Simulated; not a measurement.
# CH3O (hydroxymethyl radical): UCCSDT/STO-3G

Aim: the electronic atomisation energy of CH3O (hydroxymethyl radical) at UCCSDT/STO-3G, from 4 runs. 

The results are computed with an electronic-structure code.

64 further runs of the same task are left out: 10 that didn't finish, 54 set aside as unsound or not needed.

## 1. The system as given

CH3O has 5 atoms, charge 0, and is taken as a doublet. SMILES: `[CH2]O`. The shape is that of a PBE0-D4/def2-TZVP optimisation. This is one conformer, not always the lowest.

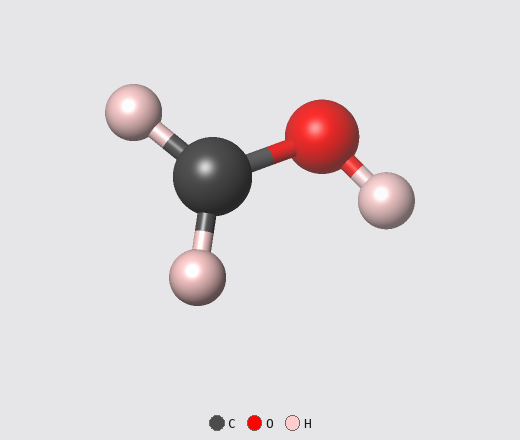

The structure, seen from a chosen angle (carbon dark grey, oxygen red, hydrogen pink).

## 2. A single-point energy at UCCSDT/STO-3G

The input, in.yaml:

```yaml
basis:
  gaussian:
    orbitals: STO-3G
crystal:
  periodic: [false, false, false]
  atoms:
    - {symbol: C, position_ang: [-0.327200, -0.313600, 0.020200]}
    - {symbol: O, position_ang: [0.269400, 0.900700, 0.120200]}
    - {symbol: H, position_ang: [-1.375200, -0.266500, -0.236200]}
    - {symbol: H, position_ang: [0.274300, -1.179600, -0.230000]}
    - {symbol: H, position_ang: [1.208500, 0.785300, 0.284400]}
magnetization:
  spin_polarized: true
  initial_magnetization: 1
correlation:
  method: ccsdt
  frozen_orbitals: {C: 1, H: 0, O: 1}
accuracy: high
scf:
  omitted_lower_state_checks: [cluster_reference, increment]
```

Started as:

```console
$ dft run in.yaml --threads 1 --pin off --max-ram 2610MiB --events-out events.jsonl --progress --plain --runs-dir runs
```

Log:

```text
Warning: RAYON_NUM_THREADS=1 ignored (pool sized by the plan → 1); use --threads N
Functional definition: HF
  name "HF"
  exchange = exact_x
  correlation = 0
these checks for a lower state are left out or cut short: cluster_reference, increment
208 factors; integrals over basis functions are off by at most 3.9e-8 eV
mean field evaluation 1: about -3071.6172 eV, gradient 9.6e0 eV
mean field evaluation 2: about -3071.7088 eV, gradient 9.6e0 eV
mean field evaluation 4: about -3072.4644 eV, gradient 1.4e0 eV
mean field evaluation 8: about -3072.5073 eV, gradient 1.6e-2 eV
mean field -3072.50735224 eV, -112.9125625746 hartree, gradient 1.4e-8 eV, S^2 0.759561; 0 other end points of the search recorded, 0 dependent functions left out
2 core orbitals not correlated: weight in the atoms' cores, before any rotation towards them, 1.000 or more for the frozen orbitals, at most 0.000 for the correlated occupied ones
reference -3072.50735224 eV, -112.9125625746 hartree; 7, 6 occupied and 4, 5 virtual orbitals, 208 factors
second order -2.01720943 eV of doubles, -0.00000000 eV of singles
cycle   1  -2.47570487 eV  change   -4.6e-1 eV  update   6.1e-2
cycle   2  -2.74517431 eV  change   -2.7e-1 eV  update   2.6e-2
cycle   3  -2.79909656 eV  change   -5.4e-2 eV  update   1.2e-2
cycle   4  -2.80706297 eV  change   -8.0e-3 eV  update   4.9e-3
cycle   5  -2.80473208 eV  change    2.3e-3 eV  update   1.6e-3
cycle   6  -2.80438255 eV  change    3.5e-4 eV  update   5.6e-4
cycle   7  -2.80438827 eV  change   -5.7e-6 eV  update   1.9e-4
cycle   8  -2.80437903 eV  change    9.2e-6 eV  update   7.8e-5
cycle   9  -2.80438318 eV  change   -4.1e-6 eV  update   2.8e-5
cycle  10  -2.80438612 eV  change   -2.9e-6 eV  update   1.4e-5
cycle  11  -2.80438073 eV  change    5.4e-6 eV  update   6.5e-6
cycle  12  -2.80438302 eV  change   -2.3e-6 eV  update   2.7e-6
cycle  13  -2.80438366 eV  change   -6.4e-7 eV  update   1.3e-6
cycle  14  -2.80438527 eV  change   -1.6e-6 eV  update   6.4e-7
cycle  15  -2.80438553 eV  change   -2.6e-7 eV  update   2.3e-7
cycle  16  -2.80438548 eV  change    5.0e-8 eV  update   1.0e-7
cycle  17  -2.80438539 eV  change    9.0e-8 eV  update   5.5e-8
cycle  18  -2.80438537 eV  change    2.2e-8 eV  update   2.8e-8
cycle  19  -2.80438534 eV  change    2.7e-8 eV  update   1.7e-8
cycle  20  -2.80438525 eV  change    8.8e-8 eV  update   3.5e-8
cycle  21  -2.80438522 eV  change    3.2e-8 eV  update   1.4e-8
cycle  22  -2.80438521 eV  change    6.6e-9 eV  update   4.8e-9
cycle  23  -2.80438522 eV  change   -1.4e-9 eV  update   2.0e-9
cycle  24  -2.80438522 eV  change  -4.3e-10 eV  update  7.9e-10
Total energy: -3075.31173746 eV, -113.0156218304 hartree
Checks for a lower state left out: cluster_reference, increment
```

Run time: 0.34 s. Hardware: 1 thread of Arm Neoverse V2, shared host.

## 3. The C atom at the same level

The input, job.yaml:

```yaml
crystal:
  periodic: [false, false, false]
  atoms:
    - {symbol: C, position_ang: [0.000000, 0.000000, 0.000000]}
basis:
  gaussian:
    orbitals: STO-3G
magnetization:
  spin_polarized: true
  initial_magnetization: 2
correlation:
  method: ccsdt
  frozen_orbitals: {C: 1}
accuracy: high
scf:
  omitted_lower_state_checks: [cluster_reference, increment]
```

Run the same way, it converges to -37.21862 Eh (log not shown).

## 4. The H atom: the energy at UHF/STO-3G

The input, job.yaml:

```yaml
crystal:
  periodic: [false, false, false]
  atoms:
    - {symbol: H, position_ang: [0.000000, 0.000000, 0.000000]}
basis:
  gaussian:
    orbitals: STO-3G
magnetization:
  spin_polarized: true
  initial_magnetization: 1
hamiltonian:
  xc: hf
accuracy: high
```

Run the same way, it converges to -0.46658 Eh (log not shown).

## 5. The O atom

The input, job.yaml:

```yaml
crystal:
  periodic: [false, false, false]
  atoms:
    - {symbol: O, position_ang: [0.000000, 0.000000, 0.000000]}
basis:
  gaussian:
    orbitals: STO-3G
accuracy: high
scf:
  omitted_lower_state_checks: [cluster_reference, increment]
magnetization:
  spin_polarized: true
  initial_magnetization: 2
correlation:
  method: ccsdt
  frozen_orbitals: {O: 1}
```

Run the same way, it converges to -73.80415 Eh (log not shown).

## 6. What came out

Level: UCCSDT/STO-3G, 2 core orbitals frozen.

| quantity | value |
| --- | --- |
| molecule: total energy | -113.01562 Eh |
| molecule: correlation energy (2 core orbitals frozen) | -103.1 mEh |
| molecule: ⟨S²⟩ of the reference determinant | 0.760 |
| molecule: T1 diagnostic | 0.015 |
| C atom: total energy | -37.21862 Eh |
| C atom: correlation energy (1 core orbital frozen) | -20.2 mEh |
| C atom: ⟨S²⟩ of the reference determinant | 2.000 |
| C atom: T1 diagnostic | 0.000 |
| H atom: total energy | -0.46658 Eh |
| H atom: ⟨S²⟩ | 0.750 |
| O atom: total energy | -73.80415 Eh |
| O atom: correlation energy (1 core orbital frozen) | 0.0 mEh |
| O atom: ⟨S²⟩ of the reference determinant | 2.000 |
| O atom: T1 diagnostic | 0.000 |
| electronic atomisation energy | 16.139 eV |

**Reading.** Taking the molecule apart into free atoms costs 16.14 eV (372 kcal/mol), before zero-point energy and without spin-orbit coupling. In a minimal basis such a difference can be off by several eV, whatever the method.
